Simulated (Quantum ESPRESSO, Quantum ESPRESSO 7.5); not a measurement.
## 1T-PtSSe, 1 layer: a series in biaxial strain

Aim: how the results for 1T-PtSSe, 1 layer change with biaxial strain.

Method: plane-wave DFT, PBE, GBRV ultrasoft pseudopotentials, in Quantum ESPRESSO 7.5.

## 1. The starting structure

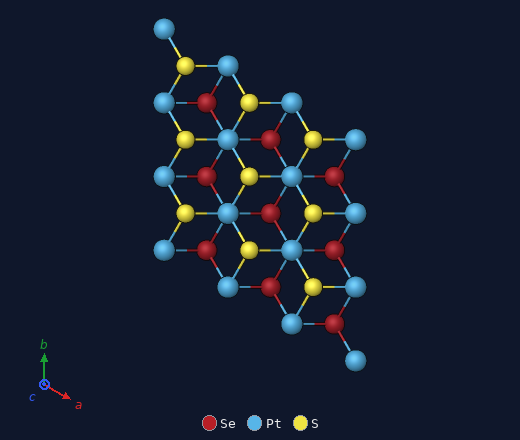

Start, viewed from above; selenium red, platinum blue, sulfur yellow. 3×3×1 cells are drawn. Some periodic images of atoms are drawn too.

The cell holds 3 atoms: 1 Se, 1 Pt and 1 S. Cell: a = 3.660 Å, b = 3.660 Å, c = 17.122 Å, α = 90.0°, β = 90.0°, γ = 120.0°. It derives from PtSSe. Vacuum lies along c.

Set-up: Cell and atoms are first relaxed; each strained cell is then held and the atoms relax in it. A periodic run with 15 Å of vacuum in the starting cell and a dipole correction gives the vacuum levels, and bands follow along a path.

Members -2, -1, 0, 1 and 2 took the same steps and show in the table alone.

This sheet is a model structure: its symmetry is held, and its stability is not tested here.

## 2. Relaxing cell and ions of the reference

What the set-up leaves free in this member is relaxed.

The input, ref.relax.in:

```
&control
  prefix = 'ref.relax'
  outdir = './out'
  pseudo_dir = './pseudo'
  nstep = 80
  forc_conv_thr = 0.0004
  calculation = 'vc-relax'
  etot_conv_thr = 1e-06
/
&system
  ibrav = 0
  nat = 3
  ntyp = 3
  ecutwfc = 50
  ecutrho = 250
  occupations = 'smearing'
  smearing = 'fd'
  degauss = 0.004
/
&electrons
  conv_thr = 1e-09
  mixing_beta = 0.4
  electron_maxstep = 120
  mixing_mode = 'plain'
/
&ions
/
&cell
  cell_dofree = '2Dxy'
  press_conv_thr = 0.3
/
ATOMIC_SPECIES
  Se  78.9710  se_pbe_v1.uspp.F.UPF
  Pt  195.0840  pt_pbe_v1.4.uspp.F.UPF
  S   32.0600  s_pbe_v1.4.uspp.F.UPF
CELL_PARAMETERS angstrom
  3.66000000000000 0.00000000000000 0.00000000000000
  -1.83000000000000 3.16965297785105 0.00000000000000
  0.00000000000000 0.00000000000000 17.12240764687045
ATOMIC_POSITIONS crystal
  Se  0.666666666700 0.333333333300 0.438022511476
  Pt  0.000000000000 0.000000000000 0.509740255919
  S   0.333333333300 0.666666666700 0.561977488524
K_POINTS automatic
  12 12 1 0 0 0
```

Started as:

```console
$ OMP_NUM_THREADS=1 mpirun -n 8 pw.x -nk 8 -in ref.relax.in > ref.relax.out
```

Log:

```text
Program PWSCF v.7.5 starts
[citation notice left out]

     Parallel version (MPI & OpenMP), running on       8 processor cores
     Number of MPI processes:                 8
     Threads/MPI process:                     1

     MPI processes distributed on     1 nodes
[...]
Current dimensions of program PWSCF are:
     Max number of different atomic species (ntypx) = 10
     Max number of k-points (npk) =  40000
     Max angular momentum in pseudopotentials (lmaxx) =  4
     Message from routine setup:
     using ibrav=0 with symmetry is DISCOURAGED, use correct ibrav instead

     K-points division:     npool     =       8
     Subspace diagonalization in iterative solution of the eigenvalue problem:
     a serial algorithm will be used

     G-vector sticks info
     --------------------
     sticks:   dense  smooth     PW     G-vecs:    dense   smooth      PW
     Sum         823     661    199                89617    64033   10285

     Using Slab Decomposition

     bravais-lattice index     =            0
     lattice parameter (alat)  =       6.9164  a.u.
     unit-cell volume          =    1340.4612 (a.u.)^3
     number of atoms/cell      =            3
     number of atomic types    =            3
     number of electrons       =        28.00
     number of Kohn-Sham states=           18
     kinetic-energy cutoff     =      50.0000  Ry
     charge density cutoff     =     250.0000  Ry
     scf convergence threshold =      1.0E-09
     mixing beta               =       0.4000
     number of iterations used =            8  plain     mixing
     energy convergence thresh.=      1.0E-06
     force convergence thresh. =      4.0E-04
     press convergence thresh. =      3.0E-01
     Exchange-correlation=  SLA  PW   PBX  PBC
                           (   1   4   3   4   0   0   0)
     nstep                     =           80

     celldm(1)=   6.916398  celldm(2)=   0.000000  celldm(3)=   0.000000
     celldm(4)=   0.000000  celldm(5)=   0.000000  celldm(6)=   0.000000

     crystal axes: (cart. coord. in units of alat)
               a(1) = (   1.000000   0.000000   0.000000 )
               a(2) = (  -0.500000   0.866025   0.000000 )
               a(3) = (   0.000000   0.000000   4.678253 )

     reciprocal axes: (cart. coord. in units 2 pi/alat)
               b(1) = (  1.000000  0.577350 -0.000000 )
               b(2) = (  0.000000  1.154701  0.000000 )
               b(3) = (  0.000000 -0.000000  0.213755 )

     PseudoPot. # 1 for Se read from file:
     ./pseudo/se_pbe_v1.uspp.F.UPF
     Pseudo is Ultrasoft + core correction, Zval =  6.0
     Generated by new atomic code, or converted to UPF format
     Using radial grid of  877 points,  6 beta functions with:
                l(1) =   0
                l(2) =   0
                l(3) =   1
                l(4) =   1
                l(5) =   2
                l(6) =   2
     Q(r) pseudized with  8 coefficients,  rinner =    1.300   1.300   1.300
                                                       1.300   1.300

     PseudoPot. # 2 for Pt read from file:
     ./pseudo/pt_pbe_v1.4.uspp.F.UPF
     Pseudo is Ultrasoft + core correction, Zval = 16.0
     Generated by new atomic code, or converted to UPF format
     Using radial grid of  985 points,  6 beta functions with:
                l(1) =   0
                l(2) =   0
                l(3) =   1
                l(4) =   1
                l(5) =   2
                l(6) =   2
     Q(r) pseudized with  8 coefficients,  rinner =    1.300   1.300   1.300
                                                       1.300   1.300

     PseudoPot. # 3 for S  read from file:
     ./pseudo/s_pbe_v1.4.uspp.F.UPF
     Pseudo is Ultrasoft + core correction, Zval =  6.0
     Generated by new atomic code, or converted to UPF format
     Using radial grid of  907 points,  6 beta functions with:
                l(1) =   0
                l(2) =   0
                l(3) =   1
                l(4) =   1
                l(5) =   2
                l(6) =   2
     Q(r) pseudized with  8 coefficients,  rinner =    1.300   1.300   1.300
                                                       1.300   1.300

     atomic species   valence    mass     pseudopotential
     Se                6.00    78.97100     Se( 1.00)
     Pt               16.00   195.08400     Pt( 1.00)
     S                 6.00    32.06000     S ( 1.00)

      6 Sym. Ops. (no inversion) found

   Cartesian axes

     site n.     atom                  positions (alat units)
         1        Se     tau(   1) = (   0.5000000   0.2886751   2.0491803  )
         2        Pt     tau(   2) = (   0.0000000   0.0000000   2.3846941  )
         3        S      tau(   3) = (  -0.0000000   0.5773503   2.6290731  )

     number of k points=    19  Fermi-Dirac smearing, width (Ry)=  0.0040
                       cart. coord. in units 2pi/alat
        k(    1) = (   0.0000000   0.0000000   0.0000000), wk =   0.0138889
        k(    2) = (   0.0000000   0.0962250   0.0000000), wk =   0.0833333
        k(    3) = (   0.0000000   0.1924501   0.0000000), wk =   0.0833333
        k(    4) = (   0.0000000   0.2886751   0.0000000), wk =   0.0833333
        k(    5) = (   0.0000000   0.3849002   0.0000000), wk =   0.0833333
        k(    6) = (   0.0000000   0.4811252   0.0000000), wk =   0.0833333
        k(    7) = (   0.0000000  -0.5773503   0.0000000), wk =   0.0416667
        k(    8) = (   0.0833333   0.1443376   0.0000000), wk =   0.0833333
        k(    9) = (   0.0833333   0.2405626   0.0000000), wk =   0.1666667
        k(   10) = (   0.0833333   0.3367877   0.0000000), wk =   0.1666667
[...]
k(   19) = (   0.3333333   0.5773503   0.0000000), wk =   0.0277778

     Dense  grid:    89617 G-vectors     FFT dimensions: (  36,  36, 180)

     Smooth grid:    64033 G-vectors     FFT dimensions: (  32,  32, 150)

     Estimated max dynamical RAM per process >     116.52 MB

     Estimated total dynamical RAM >     778.97 MB

     Initial potential from superposition of free atoms

     starting charge      27.4999, renormalised to      28.0000

     negative rho (up, down):  1.890E-01 0.000E+00
     Starting wfcs are   20 randomized atomic wfcs

     total cpu time spent up to now is        1.7 secs

     per-process dynamical memory:    95.3 Mb

     Self-consistent Calculation

     iteration #  1     ecut=    50.00 Ry     beta= 0.40
     Davidson diagonalization with overlap
     ethr =  1.00E-02,  avg # of iterations =  5.3

     negative rho (up, down):  1.774E-01 0.000E+00

[...]
per-process dynamical memory:   109.0 Mb

     Self-consistent Calculation

     iteration #  1     ecut=    50.00 Ry     beta= 0.40
     Davidson diagonalization with overlap
     ethr =  1.00E-06,  avg # of iterations = 13.1

     negative rho (up, down):  1.729E-01 0.000E+00

     total cpu time spent up to now is       29.6 secs

     total energy              =    -278.47167414 Ry
     estimated scf accuracy    <       0.00341615 Ry

[...]
iteration # 10     ecut=    50.00 Ry     beta= 0.40
[...]
negative rho (up, down):  1.728E-01 0.000E+00

[...]
End of self-consistent calculation

[...]
the Fermi energy is    -0.6668 ev

!    total energy              =    -278.47274701 Ry
     estimated scf accuracy    <          5.5E-10 Ry
     smearing contrib. (-TS)   =      -0.00000007 Ry
     internal energy E=F+TS    =    -278.47274694 Ry

     The total energy is F=E-TS. E is the sum of the following terms:
     one-electron contribution =    -876.73903441 Ry
     hartree contribution      =     441.76067088 Ry
     xc contribution           =     -94.98252850 Ry
     ewald contribution        =     251.48814509 Ry

     convergence has been achieved in  10 iterations

     negative rho (up, down):  1.728E-01 0.000E+00

     Forces acting on atoms (cartesian axes, Ry/au):

     atom    1 type  1   force =     0.00000000    0.00000000   -0.02440048
     atom    2 type  2   force =     0.00000000    0.00000000    0.00122339
     atom    3 type  3   force =     0.00000000    0.00000000    0.02317709

     Total force =     0.033676     Total SCF correction =     0.000056

     Computing stress (Cartesian axis) and pressure

     negative rho (up, down):  1.728E-01 0.000E+00
          total   stress  (Ry/bohr**3)                   (kbar)     P=        4.02
   0.00000316   0.00000000  -0.00000000            0.47        0.00       -0.00
  -0.00000000   0.00000316  -0.00000000           -0.00        0.47       -0.00
  -0.00000000  -0.00000000   0.00007556           -0.00       -0.00       11.12

     Energy error            =      1.4E-02 Ry
     Gradient error          =      2.4E-02 Ry/Bohr
     Cell gradient error     =      4.7E-01 kbar

     number of scf cycles    =   3
     number of bfgs steps    =   2

     enthalpy           old  =    -278.4588521934 Ry
     enthalpy           new  =    -278.4727470131 Ry

     CASE: enthalpy          _new < enthalpy          _old

     new trust radius        =       0.0620957928 bohr
     new conv_thr            =       0.0000000006 Ry

     new unit-cell volume =   1391.62505 a.u.^3 (   206.21756 Ang^3 )
     density =      2.46495 g/cm^3

CELL_PARAMETERS (angstrom)
   3.729194943  -0.000000000   0.000000000
  -1.864597472   3.229577557   0.000000000
   0.000000000   0.000000000  17.122407647

ATOMIC_POSITIONS (crystal)
Se               0.6666666667        0.3333333333        0.4314383361
Pt               0.0000000000        0.0000000000        0.5053105291
S                0.3333333333        0.6666666667        0.5729913906

[...]
NEW-OLD atomic charge density approx. for the potential
     New effective cutoffs (rho, wfc):  249.11   49.95

     negative rho (up, down):  1.727E-01 0.000E+00

     total cpu time spent up to now is       39.6 secs

     per-process dynamical memory:   109.0 Mb

[...]
!    total energy              =    -278.47441306 Ry
[...]
Total force =     0.014072     Total SCF correction =     0.000042
[...]
number of bfgs steps    =   3
[...]
new trust radius        =       0.0277389369 bohr
[...]
!    total energy              =    -278.47487677 Ry
[...]
Total force =     0.006768     Total SCF correction =     0.000004
[...]
number of bfgs steps    =   4
[...]
new trust radius        =       0.0305128306 bohr
[...]
!    total energy              =    -278.47540161 Ry
[...]
Total force =     0.001538     Total SCF correction =     0.000008
[...]
number of bfgs steps    =   5
[...]
new trust radius        =       0.0457692458 bohr
[...]
!    total energy              =    -278.47611895 Ry
[...]
Total force =     0.007867     Total SCF correction =     0.000028
[...]
number of bfgs steps    =   6
[...]
new trust radius        =       0.0485521001 bohr
[...]
!    total energy              =    -278.47654006 Ry
[...]
Total force =     0.009168     Total SCF correction =     0.000029
[...]
number of bfgs steps    =   7
[...]
new trust radius        =       0.0213512553 bohr
[...]
!    total energy              =    -278.47667781 Ry
[...]
Total force =     0.005145     Total SCF correction =     0.000016
[...]
number of bfgs steps    =   8
[...]
new trust radius        =       0.0077284541 bohr
[...]
!    total energy              =    -278.47670799 Ry
[...]
Total force =     0.001278     Total SCF correction =     0.000037
[...]
number of bfgs steps    =   9
[...]
new trust radius        =       0.0023778340 bohr
[...]
Self-consistent Calculation

     iteration #  1     ecut=    50.00 Ry     beta= 0.40
     Davidson diagonalization with overlap
     ethr =  1.00E-06,  avg # of iterations =  3.0

     Threshold (ethr) on eigenvalues was too large:
     Diagonalizing with lowered threshold

     Davidson diagonalization with overlap
     ethr =  4.11E-09,  avg # of iterations =  3.9

     negative rho (up, down):  1.735E-01 0.000E+00

     total cpu time spent up to now is      112.6 secs

     total energy              =    -278.47670960 Ry
     estimated scf accuracy    <       0.00000108 Ry

[...]
iteration #  8     ecut=    50.00 Ry     beta= 0.40
[...]
negative rho (up, down):  1.735E-01 0.000E+00

[...]
End of self-consistent calculation

          k = 0.0000 0.0000 0.0000 (  8011 PWs)   bands (ev):

   -54.1035 -54.1035 -54.0202 -15.3317 -13.2995  -6.6105  -6.6105  -6.4033
    -4.1635  -4.1635  -2.4661  -1.8818  -1.4774  -1.4774   1.7192   1.7192
     3.4326   4.2325

          k = 0.0000 0.0963 0.0000 (  8021 PWs)   bands (ev):

   -54.1045 -54.1038 -54.0201 -15.2533 -13.3100  -6.6233  -6.5613  -6.3174
    -4.2781  -4.2254  -2.7046  -1.8667  -1.4578  -1.3814   1.2622   1.6051
     3.6352   4.3853

          k = 0.0000 0.1926 0.0000 (  7999 PWs)   bands (ev):

   -54.1071 -54.1044 -54.0197 -15.0284 -13.3395  -6.6150  -6.4294  -6.1013
    -4.6791  -4.3525  -3.1750  -1.7143  -1.4903  -1.3324   0.4762   1.3948
     4.0890   4.6912

          k = 0.0000 0.2888 0.0000 (  7973 PWs)   bands (ev):

   -54.1107 -54.1053 -54.0192 -14.6910 -13.3805  -6.5671  -6.2659  -5.8911
    -5.2311  -4.4175  -3.4496  -1.9096  -1.7313  -1.4836   0.1976   1.2978
     4.4553   4.7469

          k = 0.0000 0.3851 0.0000 (  8010 PWs)   bands (ev):

   -54.1143 -54.1063 -54.0187 -14.3096 -13.4185  -6.7678  -6.1452  -5.9414
    -5.1534  -4.2983  -3.5254  -2.6236  -2.1979  -1.8175   0.5668   1.3459
     3.9860   5.3530

          k = 0.0000 0.4814 0.0000 (  8032 PWs)   bands (ev):

   -54.1170 -54.1069 -54.0183 -13.9993 -13.4337  -7.2688  -6.0984  -5.6475
    -4.9363  -3.9608  -3.4499  -3.2684  -2.7745  -2.2934   1.0118   1.4331
     3.7514   5.3193

[...]
-54.1161 -54.1090 -54.0182 -13.8980 -13.4260  -7.0276
[key lines of the parts left out:]
total energy              =    -278.47670992 Ry
the Fermi energy is    -0.5236 ev
convergence has been achieved in   8 iterations
```

Elapsed: 2.5 min, on 8 MPI ranks of Arm Neoverse V1, shared host; peak memory 1.1 GiB.

Relaxation path:

| step | energy less that of the first step (eV) | largest force (eV/Å) | volume (Å³) |
| --- | --- | --- | --- |
| 1 | 0.0000 | 3.6029 | 198.64 |
| 2 | -0.3984 | 2.0427 | 202.23 |
| 3 | -0.5875 | 0.6274 | 205.50 |
| 4 | -0.6102 | 0.2954 | 206.22 |
| 5 | -0.6165 | 0.1359 | 205.85 |
| 6 | -0.6236 | 0.0313 | 204.79 |
| 7 | -0.6334 | 0.1639 | 202.28 |
| 8 | -0.6391 | 0.1811 | 199.63 |
| 9 | -0.6410 | 0.0952 | 198.47 |
| 10 | -0.6414 | 0.0268 | 198.30 |
| 11 | -0.6414 | 0.0046 | 198.40 |
| 12 | -0.6414 | 0.0009 | 198.42 |
| 13 | -0.6414 | 0.0009 | 198.42 |

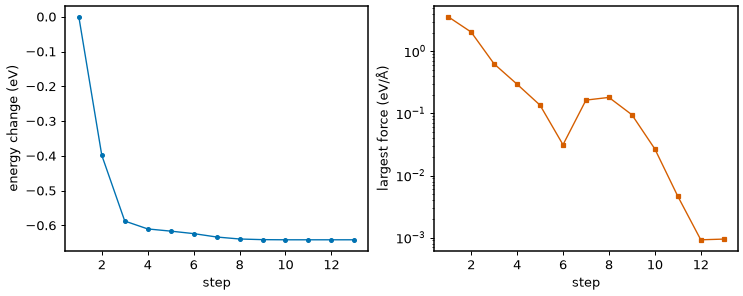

Energy and largest force along the relaxation.

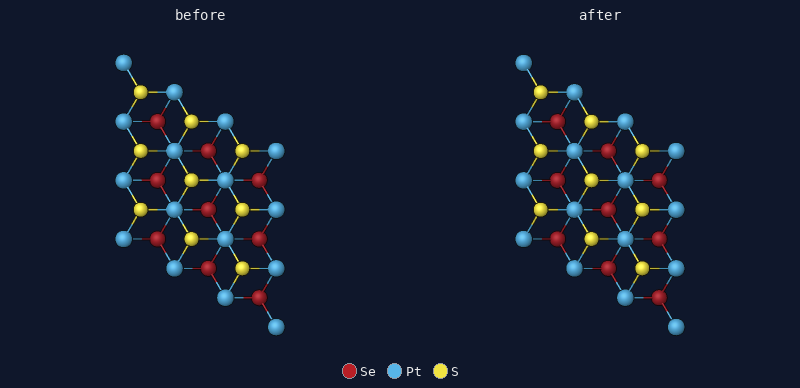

Before and after, at one scale.

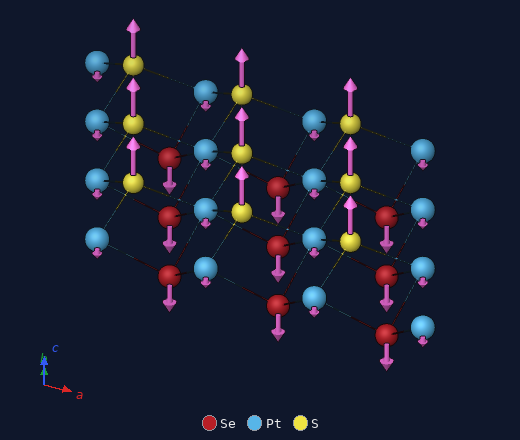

Displacements in the relaxation, exaggerated, measured against the changing cell; the longest in the cell stands for 0.24 Å. 3×3×1 cells are drawn. Some periodic images of atoms are drawn too.

| cell as run | before | after | change |
| --- | --- | --- | --- |
| a (Å) | 3.660 | 3.658 | -0.1 % |
| b (Å) | 3.660 | 3.658 | -0.1 % |

The atoms that moved most (Å, along periodic axes as changes of fractional coordinates times the final cell, across vacuum about the mean position):

| atom | dx | dy | dz | length |
| --- | --- | --- | --- | --- |
| S3 | 0.000 | 0.000 | 0.243 | 0.243 |
| Se1 | 0.000 | 0.000 | -0.176 | 0.176 |
| Pt2 | 0.000 | 0.000 | -0.068 | 0.068 |

Final coordinates:

```xyz
3
Lattice="3.6580 0.0000 0.0000 -1.8290 3.1679 0.0000 0.0000 0.0000 17.1224" Properties=species:S:1:pos:R:3
Se    1.8290    1.0560    7.3244
Pt    0.0000    0.0000    8.6604
S     0.0000    2.1119    9.8657
```

 The last row is no step: it is a fresh SCF in the final cell with a new plane-wave basis, +0 meV from the row before.

Read from the output:

* free energy: -3788.8686 eV
* Fermi energy: -0.5282 eV

(Part 1 of 7 ends here.)

[Logs are printed without paths, hosts, clocks, repeated set-up lines and the standing remarks that a program may print on its own settings, such as how far it seeks lower states.]

[Hosts, paths, dates, database ids (printed as entryN), source tags and the programs' standing remarks are cut or masked in the printed files.]

[Maps of the electrostatic potential energy from the unnamed code leave out the sawtooth potential of an applied field or a dipole correction, so their vacuum need not be flat; planar profiles and work functions include it.]
